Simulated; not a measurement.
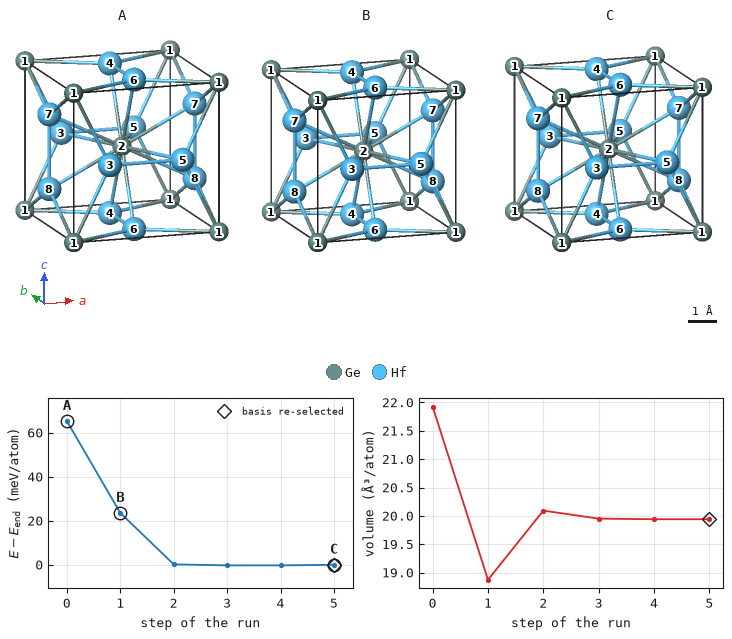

Frames of a relaxation of crystalline Hf₃Ge (a generated structure, set up in Pm-3n), marked on the history of the run. The picture is a ball-and-stick view of the cell of the calculation, seen slightly off an axis.

The calculation used DFT, PAW plane waves, r2SCAN.

Input
```yaml
crystal:
  lattice:
    - [5.597814, 0.0, 0.0]
    - [0.0, 5.597814, 0.0]
    - [0.0, 0.0, 5.597814]
  atoms:
    - { symbol: Ge, position: [0.0, 0.0, 0.0] }
    - { symbol: Ge, position: [0.5, 0.5, 0.5] }
    - { symbol: Hf, position: [0.25, 0.0, 0.5] }
    - { symbol: Hf, position: [0.5, 0.75, 0.0] }
    - { symbol: Hf, position: [0.75, 0.0, 0.5] }
    - { symbol: Hf, position: [0.5, 0.25, 0.0] }
    - { symbol: Hf, position: [0.0, 0.5, 0.75] }
    - { symbol: Hf, position: [0.0, 0.5, 0.25] }
  symmetry: { tolerance: 0.0003 }
kpoints:
  mp_grid: { grid: [3, 3, 3], shift: [0, 0, 0] }
magnetization:
  spin_polarized: false
scf:
  occupations: { method: cold, width: 0.0181 }
hamiltonian:
  pseudopotentials: { kind: paw }
  xc: r2scan
basis:
  ecutwfc: 500
output:
  forces: true
  stress: true
  eigenvalues: true
  write_density: true
  write_potential: true
  elf: true
  volumetric_format: npy
relax:
  max_steps: 40
  cell: {}
```

Command:
```bash
dft run input.yaml --threads 1 --pin off --max-ram 2560MiB --backend cpu --events-out ev --progress --plain --runs-dir out
```

Describe the path.

Answer. No atom moves by more than 0.005 Å relative to the cell. Cell: a = b = c 5.598 → 5.424 Å (−3.1 %). Volume −9.1 %. Some distances before and after: Hf3–Hf4 3.428 → 3.321 Å, Ge1–Hf3 3.129 → 3.032 Å, Hf3–Hf5 2.799 → 2.712 Å. The space group stays Pm-3n (No. 223). The energy falls by 65.3 meV per atom in 4 accepted moves (5 points after the start). All forces vanish by symmetry, so only the cell relaxes. The pressure goes from −9.74 to −0.02 GPa. The SCF was repeated once at an unchanged geometry on a basis and grid sized afresh for the cell, which shifted the energy by 0.3 meV per atom at most. Cost: 73 s on 1 thread of Arm Neoverse V2, on a shared host, peak memory 0.88 GiB. From step 0 to 1: volume −13.9 %, energy −41.7 meV per atom. From step 1 to 5: volume +5.7 %, energy −23.6 meV per atom.

Limits of the set-up: the k-point mesh is coarse for a cell with partly filled bands.
